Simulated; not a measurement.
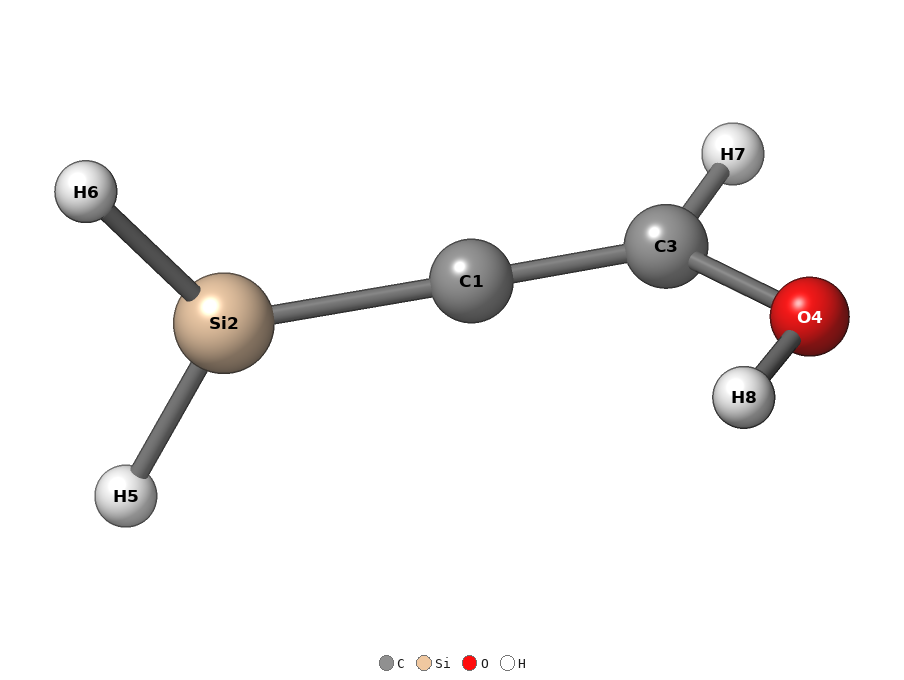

The atoms are numbered. Computed geometry: PBE0-D4/def2-TZVP optimisation. No frequency run is at hand to confirm it as a minimum.

What are the angles Si2–C1–C3, C1–Si2–H5, H5–Si2–H6, C1–C3–O4, C1–C3–H7, O4–C3–H7, C3–O4–H8?

| angle | degrees |
| --- | --- |
| Si2–C1–C3 | 179.3 |
| C1–Si2–H5 | 122.6 |
| H5–Si2–H6 | 114.8 |
| C1–C3–O4 | 126.4 |
| C1–C3–H7 | 123.1 |
| O4–C3–H7 | 110.5 |
| C3–O4–H8 | 107.6 |

Cost: the PBE0-D4/def2-TZVP run behind this (8 atoms in its input) took 23 s on 2 threads of Arm Neoverse V2. The host was shared with other jobs. The program was a development build.
